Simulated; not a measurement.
# Polarity and tunnelling in Ru/BeO/Pd, part 6 of 7

Both polarities of the barrier in Ru/BeO/Pd, relaxed and compared. The lower electrode is Ru hcp(0001), the upper one Pd fcc(111); the barrier is BeO wurtzite(0001) (whole bilayers). In the first transport cell, after relaxation, the nearest pair of electrode and barrier is Ru–O at 2.15 Å, along the normal, at the lower face and Pd–Be at 2.39 Å, along the normal, at the upper one. All share a net of side 2.71 Å, which strains the lower electrode by -0.4 %, the upper one by -2.7 % and the barrier by +0.0 %, against typed lattice constants near PBE's. The first steps treat the bulk electrodes alone.

PBE DFT, plane waves, PAW files (the session's first sound run).

So far, transmission at the Fermi level (a spin, zone mean): step 5 (T(E) of the junction, polarity O face on the lower electrode, gap between the …) 5.5e-5; step 6 (conductance on a fine mesh, polarity O face on the lower electrode, gap between …) 5.4e-5.

### 8. Transmission over a wide range of energy, polarity Be face on the lower electrode, gap between the electrodes 12 Å

This step: PBE DFT, plane waves, PAW files; ballistic transmission by layer matching between semi-infinite leads.

System of this step: Ru/BeO/Pd. The cell holds 27 atoms: 11 Ru, 4 Be, 4 O and 8 Pd. Its edges and angles: a = 2.710 Å, b = 2.710 Å, c = 63.837 Å, α = 90.0°, β = 90.0°, γ = 120.0°. Regions: left electrode, 11 atoms (11 Ru); barrier, 8 atoms (4 Be and 4 O); right electrode, 8 atoms (8 Pd). Vacuum lies along c.

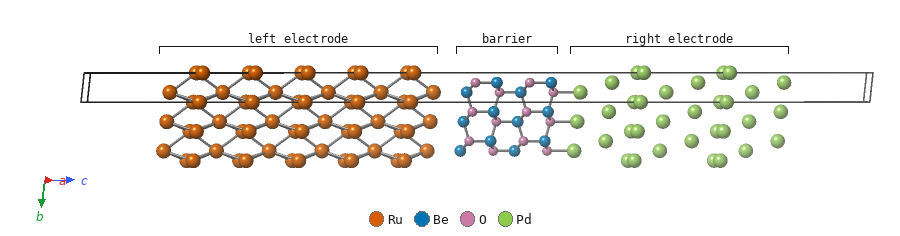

The cell of this step (ruthenium orange, beryllium blue, oxygen pink, palladium green). Bonds to atoms that aren't drawn are left out. 1×3×1 cells are drawn. Some periodic images of atoms are drawn too.

A wide window again for the changed junction, to set beside the first polarity.

input.yaml

```yaml
crystal:
  lattice:
    - [2.71, 0.0, 0.0]
    - [-1.355, 2.3469288443, 0.0]
    - [0.0, 0.0, 63.836552189]
  atoms:
    - { symbol: Ru, position: [0.33333333, 0.66666667, 0.109655045] }
    - { symbol: Ru, position: [0.0, 0.0, 0.143385527] }
    - { symbol: Ru, position: [0.33333333, 0.66666667, 0.177116009] }
    - { symbol: Ru, position: [0.0, 0.0, 0.2108464911] }
    - { symbol: Ru, position: [0.33333333, 0.66666667, 0.2445769731] }
    - { symbol: Ru, position: [0.0, 0.0, 0.2783074552] }
    - { symbol: Ru, position: [0.33333333, 0.66666667, 0.3120379372] }
    - { symbol: Ru, position: [0.0, 0.0, 0.3457684193] }
    - { symbol: Ru, position: [0.33333333, 0.66666667, 0.3794989013] }
    - { symbol: Ru, position: [0.0, 0.0, 0.4132293834] }
    - { symbol: Ru, position: [0.33333333, 0.66666667, 0.4462535527] }
    - { symbol: Be, position: [0.33333333, 0.66666667, 0.4888652057] }
    - { symbol: O, position: [0.66666667, 0.33333333, 0.4961663179] }
    - { symbol: Be, position: [0.66666667, 0.33333333, 0.5234596575] }
    - { symbol: O, position: [0.33333333, 0.66666667, 0.5308675922] }
    - { symbol: Be, position: [0.33333333, 0.66666667, 0.5580488466] }
    - { symbol: O, position: [0.66666667, 0.33333333, 0.5654711] }
    - { symbol: Be, position: [0.66666667, 0.33333333, 0.592827546] }
    - { symbol: O, position: [0.33333333, 0.66666667, 0.599628054] }
    - { symbol: Pd, position: [0.33333333, 0.66666667, 0.634186145] }
    - { symbol: Pd, position: [0.66666667, 0.33333333, 0.6705611447] }
    - { symbol: Pd, position: [0.0, 0.0, 0.7071917797] }
    - { symbol: Pd, position: [0.33333333, 0.66666667, 0.7438224148] }
    - { symbol: Pd, position: [0.66666667, 0.33333333, 0.7804530499] }
    - { symbol: Pd, position: [0.0, 0.0, 0.8170836849] }
    - { symbol: Pd, position: [0.33333333, 0.66666667, 0.85371432] }
    - { symbol: Pd, position: [0.66666667, 0.33333333, 0.890344955] }
kpoints:
  mp_grid: { grid: [12, 12, 1] }
scf:
  occupations: { method: fermi_dirac, width: 0.1 }
  max_iter: 150
hamiltonian:
  xc: pbe
output:
  transmission:
    kmesh: [18, 18]
    e_range: [-3, 3]
    de: 0.1
    leads: [[4, 6], [23, 24]]
  dos: { projected: true, e_range: [-6, 5], de: 0.05 }
  write_potential: true
  write_density: true
  volumetric_format: npy
```

On the command line:

```bash
> dft run input.yaml --threads 4 --pin off --max-ram 12288MiB --backend cpu --events-out ev --progress --plain --runs-dir out
```

Numbers of over 12 decimals in the logs are rounded to 6 here.

The program printed:

```text
[...]
Crystal: 27 atoms, lattice volume = 406.012 Å³
Basis set: ecut = 420 eV, 8007 PW (Γ)
Bands: 212, of which v1, the nominal top of the filled ones, is band 176 counted from 1 (175 counted from 0)
Symmetry: 6 space group operations
[...]
k-points: 19 of 144 (time reversal used)
[...]
SCF iter   1: F=—  HF=-123101.696155 eV  |F-HF|=—  |Δ(HF+E_count)|=         —  Δρ=5.68e-2  dr2=3.09e3  ethr=1.77e-3  ⟨swp⟩=6.9  Hψ=16426  notcnv=0  defer=76
[...]
SCF iter  15: F=-123097.443024 eV  HF=-123097.443024 eV  |F-HF|=5.79e-8  |Δ(HF+E_count)|=   6.58e-9  Δρ=1.99e-6  dr2=6.23e-8  ethr=2.84e-11  ⟨swp⟩=12.4  Hψ=12390  notcnv=0
SCF 1 converged in 15 iterations: F = -123097.443024 eV  dr2 = 6.23e-8
[...]
transmission: 237 of 2368 steps passed
transmission: 474 of 2368 steps passed
[...]
transmission: 2368 of 2368 steps passed
[...]
SCF converged after 15 iterations
Free energy (F): -123097.443024 eV
[...]
Internal energy: -123096.609394 eV  (E = F + TS)
E sigma→0 (E₀):  -123097.026209 eV
Entropy (-TS):   -0.833630 eV (-30.875 meV/atom)
Fermi energy:    14.570881 eV
[...]
--- Band table (eV; the first three rows and the last of 19) ---
  k-point 0: bands = [... 172 lower, 13.6102, 13.6424, 13.6424, 13.8665, 13.8665, 13.8873, 13.9723, 13.9723, ... 32 higher]
  k-point 1: bands = [... 172 lower, 13.4789, 13.5298, 13.5723, 13.6424, 13.6927, 13.8192, 13.8582, 13.8661, ... 32 higher]
  k-point 2: bands = [... 172 lower, 13.3496, 13.3975, 13.4166, 13.5316, 13.6017, 13.6118, 13.6198, 13.8516, ... 32 higher]
  k-point 18: bands = [... 172 lower, 14.5774, 14.7918, 14.8058, 15.1700, 15.3628, 15.5602, 15.5613, 15.6252, ... 32 higher]
--- Transmission ---
  basis      : 55 plane waves across, 64 finite elements along
  points     : 37, standing for a mesh of 18 x 18
[...]
channels       : 1.413580e0 a spin
[...]
slowest decay  : 0.0887 /Å at (0.2778, 0.1667)
[...]
channels       : 9.567901e-1 a spin
[...]
slowest decay  : 0.0301 /Å at (0.2222, 0.1667)
  junction   : crystal 0 to crystal 1, 17.39 to 47.95 Å
    transmission   : 2.343631e-4 a spin
[...]
```

Elapsed: 2.8 min, on 4 threads of Arm Neoverse V2, shared host; peak memory 3 GiB; 10 min of CPU time.

This step gave:

```
free energy                                         : -123097.4430 eV
Fermi energy                                        : 14.57 eV
transmission at the Fermi level (a spin, zone mean) : 2.34e-4
channels of the lower lead                          : 1.414
channels of the upper lead                          : 0.9568
potential step in the lower lead                    : 48.7 meV
potential step in the upper lead                    : 9.6 meV
```

One spin. Table of transmission, zone mean by energy, zero at the Fermi level:

| energy (eV) | transmission, zone mean |
| --- | --- |
| -3.000 | 0.0153 |
| -2.600 | 0.0381 |
| -2.500 | 0.0313 |
| -2.300 | 0.0356 |
| -2.000 | 0.00377 |
| -1.500 | 8.7e-4 |
| -1.000 | 3.6e-4 |
| -0.500 | 5.3e-4 |
| 0.000 | 2.3e-4 |
| 0.500 | 3.4e-5 |
| 1.000 | 3.6e-5 |
| 1.500 | 5.1e-5 |
| 2.000 | 4.6e-5 |
| 2.500 | 4.2e-5 |
| 3.000 | 8.5e-5 |

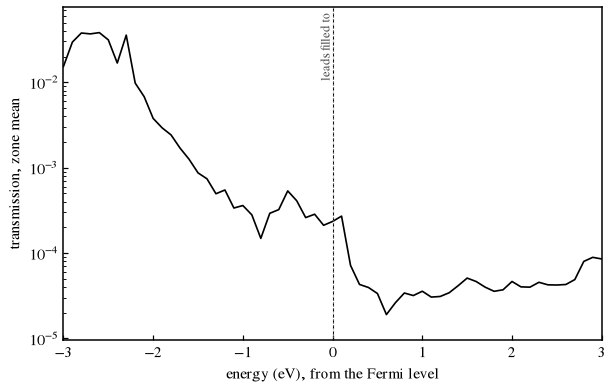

Transmission, zone mean against energy.

One spin. Table of open channels, zone mean by energy, zero at the Fermi level:

| energy (eV) | lower lead | upper lead |
| --- | --- | --- |
| -3.0000 | 1.49 | 1.35 |
| -2.8000 | 1.77 | 1.51 |
| -2.5000 | 1.66 | 1.83 |
| -2.3000 | 1.58 | 1.57 |
| -2.0000 | 1.46 | 1.86 |
| -1.8000 | 1.66 | 1.85 |
| -1.5000 | 1.73 | 1.90 |
| -1.3000 | 1.66 | 1.88 |
| -1.0000 | 1.47 | 1.74 |
| -0.8000 | 1.54 | 1.83 |
| -0.5000 | 1.56 | 1.80 |
| -0.3000 | 1.36 | 1.85 |
| 0.0000 | 1.41 | 0.957 |
| 0.2000 | 1.30 | 0.633 |
| 0.5000 | 1.36 | 0.522 |
| 0.7000 | 1.54 | 0.537 |
| 1.0000 | 1.91 | 0.574 |
| 1.2000 | 1.96 | 0.620 |
| 1.5000 | 1.69 | 0.657 |
| 1.7000 | 1.54 | 0.694 |
| 2.0000 | 0.574 | 0.694 |
| 2.2000 | 0.574 | 0.713 |
| 2.5000 | 0.630 | 0.731 |
| 2.7000 | 0.759 | 0.787 |
| 3.0000 | 0.759 | 0.787 |

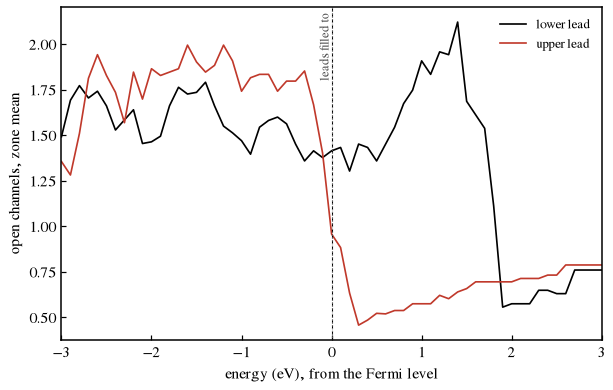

Open channels, zone mean, plotted against energy.

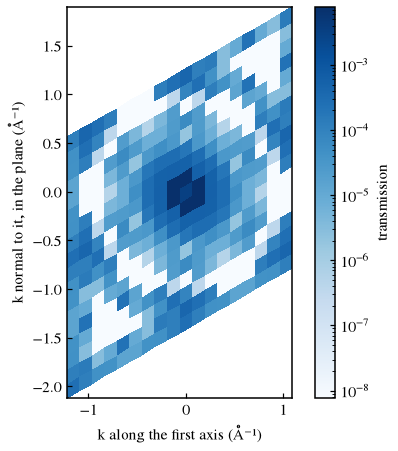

Transmission over k1 and k2. At 0.0000 eV from the Fermi level; zeros and values more than six decades under the largest are shown at that floor.

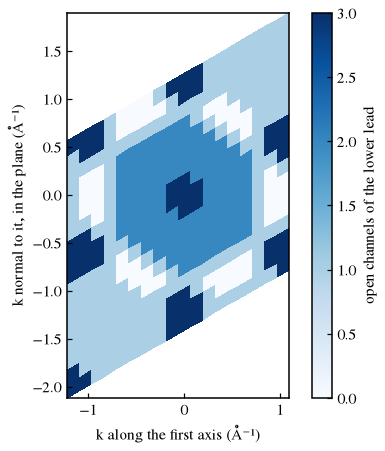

Open channels of the lower lead over k1 and k2. At 0.0000 eV from the Fermi level.

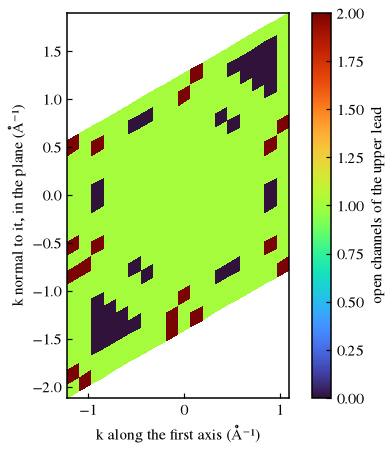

Open channels of the upper lead over k1 and k2. At 0.0000 eV from the Fermi level.

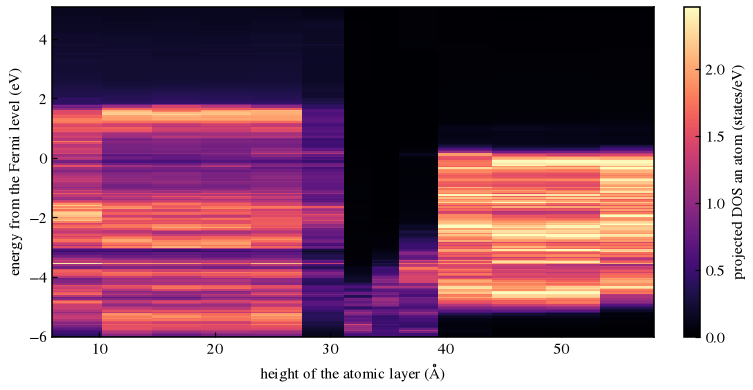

Projected DOS an atom over height of the atomic layer and energy from the Fermi level. Layers: Ru Ru Ru Ru Ru Ru Ru Ru Ru Ru Ru Be O Be O Be O BeO Pd Pd Pd Pd Pd Pd Pd Pd; projections on atoms miss part of the total, and the computed bands can run out at the top of the range; a column is the mean of 2 neighbouring layers, the last of those left over.

At the Fermi level the transmission is 2.3e-4, as a zone mean for one spin on this coarse mesh. At the Fermi level the layers of this cell's barrier hold from 1.8e-4 to 0.099 states an eV and atom. In the worse lead the potential repeats within 49 meV, which the program flags as too much for a lead, so G carries that doubt.

### 9. Conductance on a fine mesh, polarity Be face on the lower electrode, gap between the electrodes 12 Å

The conductance of the changed junction, on the mesh and energies of the first conductance run.

input.yaml, as its differences from that of step 8:

```diff
@@ -42,9 +42,5 @@
   transmission:
-    kmesh: [18, 18]
-    e_range: [-3, 3]
-    de: 0.1
+    kmesh: [36, 36]
+    e_range: [-0.26, 0.27]
+    de: 0.0375
     leads: [[4, 6], [23, 24]]
-  dos: { projected: true, e_range: [-6, 5], de: 0.05 }
-  write_potential: true
-  write_density: true
-  volumetric_format: npy
```

The program printed:

```text
[...]
Crystal: 27 atoms, lattice volume = 406.012 Å³
Basis set: ecut = 420 eV, 8007 PW (Γ)
Bands: 212, of which v1, the nominal top of the filled ones, is band 176 counted from 1 (175 counted from 0)
Symmetry: 6 space group operations
[...]
k-points: 19 of 144 (time reversal used)
[...]
SCF iter   1: F=—  HF=-123101.696155 eV  |F-HF|=—  |Δ(HF+E_count)|=         —  Δρ=5.68e-2  dr2=3.09e3  ethr=1.77e-3  ⟨swp⟩=6.9  Hψ=16426  notcnv=0  defer=76
[...]
SCF iter  15: F=-123097.443024 eV  HF=-123097.443024 eV  |F-HF|=5.79e-8  |Δ(HF+E_count)|=   6.58e-9  Δρ=1.99e-6  dr2=6.23e-8  ethr=2.84e-11  ⟨swp⟩=12.4  Hψ=12390  notcnv=0
SCF 1 converged in 15 iterations: F = -123097.443024 eV  dr2 = 6.23e-8
[...]
transmission: 801 of 8001 steps passed
transmission: 1601 of 8001 steps passed
[...]
transmission: 8001 of 8001 steps passed
SCF converged after 15 iterations
Free energy (F): -123097.443024 eV
[...]
Internal energy: -123096.609394 eV  (E = F + TS)
E sigma→0 (E₀):  -123097.026209 eV
Entropy (-TS):   -0.833630 eV (-30.875 meV/atom)
Fermi energy:    14.570881 eV
[...]
--- Band table (eV; the first three rows and the last of 19) ---
  k-point 0: bands = [... 172 lower, 13.6102, 13.6424, 13.6424, 13.8665, 13.8665, 13.8873, 13.9723, 13.9723, ... 32 higher]
  k-point 1: bands = [... 172 lower, 13.4789, 13.5298, 13.5723, 13.6424, 13.6927, 13.8192, 13.8582, 13.8661, ... 32 higher]
  k-point 2: bands = [... 172 lower, 13.3496, 13.3975, 13.4166, 13.5316, 13.6017, 13.6118, 13.6198, 13.8516, ... 32 higher]
  k-point 18: bands = [... 172 lower, 14.5774, 14.7918, 14.8058, 15.1700, 15.3628, 15.5602, 15.5613, 15.6252, ... 32 higher]
--- Transmission ---
  basis      : 55 plane waves across, 63 finite elements along
  points     : 127, standing for a mesh of 36 x 36
[...]
filled         : 8.4 meV over the level at which it is neutral
    channels       : 1.344136e0 a spin
[...]
slowest decay  : 0.0534 /Å at (0.3056, 0.0000)
[...]
filled         : 17.6 meV over the level at which it is neutral
    channels       : 1.007716e0 a spin
[...]
slowest decay  : 0.0128 /Å at (0.2222, 0.1389)
  junction   : crystal 0 to crystal 1, 17.39 to 47.95 Å
    transmission   : 2.422319e-4 a spin
[...]
resistance     : 3.2195e0 Ω µm² beyond half of each lead's own
```

Run time: 4.9 min. Hardware: 4 threads; peak memory 2.5 GiB.

Numbers from this step:

```
transmission at the Fermi level (a spin, zone mean) : 2.42e-4
channels of the lower lead                          : 1.344
channels of the upper lead                          : 1.008
junction conductance                                : 3.11e11 S/m²
error estimates by source, in the log's order       : 2.8, 216.5, 28.5, 77.9, 1 %
resistance-area product beyond the leads            : 3.220 Ω um²
```

One spin. The transmission, zone mean by energy, zero at the Fermi level:

| energy (eV) | transmission, zone mean |
| --- | --- |
| -0.260 | 2.8e-4 |
| -0.223 | 3.5e-4 |
| -0.185 | 3.1e-4 |
| -0.147 | 5.8e-4 |
| -0.110 | 4.4e-4 |
| -0.072 | 2.3e-4 |
| -0.035 | 2.3e-4 |
| 0.003 | 2.4e-4 |
| 0.040 | 3.1e-4 |
| 0.077 | 3.9e-4 |
| 0.115 | 1.8e-4 |
| 0.152 | 2.3e-4 |
| 0.190 | 1.6e-4 |
| 0.228 | 2.4e-4 |
| 0.265 | 2.0e-4 |

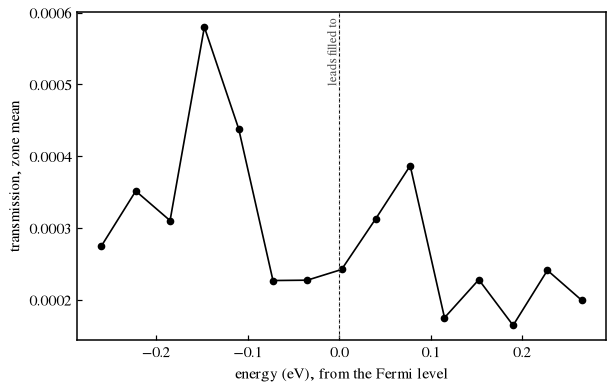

Transmission, zone mean against energy.

One spin. Open channels, zone mean against energy, zero at the Fermi level:

| energy (eV) | lower lead | upper lead |
| --- | --- | --- |
| -0.260 | 1.43 | 1.81 |
| -0.223 | 1.42 | 1.70 |
| -0.185 | 1.48 | 1.58 |
| -0.147 | 1.46 | 1.47 |
| -0.110 | 1.43 | 1.34 |
| -0.072 | 1.39 | 1.28 |
| -0.035 | 1.35 | 1.15 |
| 0.003 | 1.34 | 1.01 |
| 0.040 | 1.31 | 0.961 |
| 0.077 | 1.31 | 0.934 |
| 0.115 | 1.40 | 0.864 |
| 0.152 | 1.37 | 0.853 |
| 0.190 | 1.35 | 0.769 |
| 0.228 | 1.33 | 0.704 |
| 0.265 | 1.32 | 0.552 |

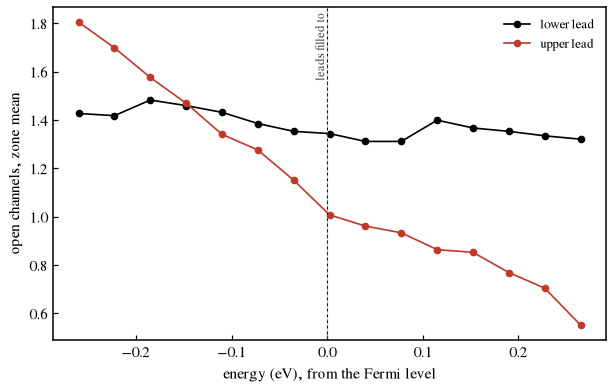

Open channels, zone mean against energy.

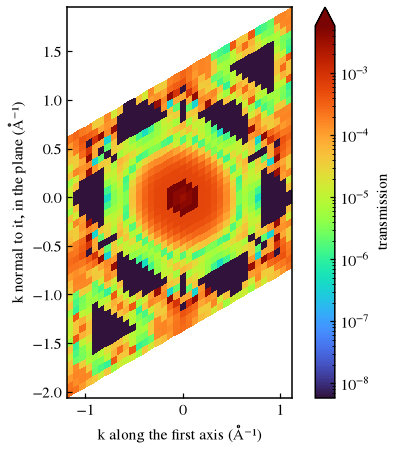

Transmission over k1 and k2. At 0.0025 eV from the Fermi level; zeros and values more than six decades under the largest are shown at that floor.

G = 3.1e11 S/m² (1/G = 3.22 Ω µm²), 4.7 times the step before of this kind. Apart from band edges and resonances, the largest error estimate is 78 %, from the leads' potential steps. For edges and narrow resonances that could lie between the energies solved the program puts 216 %, while dropping every other energy moves G by 2.8 %. In the worse lead the potential repeats within 49 meV, which the program flags as too much for a lead, so G carries that doubt.

### 10. Electroresistance

This step: Tunnel electroresistance (G_up - G_down) / G_down from the conductances of both polarities, PBE DFT, plane waves, PAW files.

No new run: the two polarities are divided.

This step gave:

```yaml
conductance_first_polarity_s_m2: 6.55e10
conductance_second_polarity_s_m2: 3.11e11
electroresistance: -79 %
```

The two conductances carry error estimates of up to 40 % and 78 %, and more for resonances between the energies solved, which the ratio inherits.

[end of part 6 of 7]

[Logs are printed without paths, hosts, clocks, repeated set-up lines and the standing remarks that a program may print on its own settings, such as how far it seeks lower states.]

[Hosts, paths, dates, database ids (printed as entryN), source tags and the programs' standing remarks are cut or masked in the printed files.]
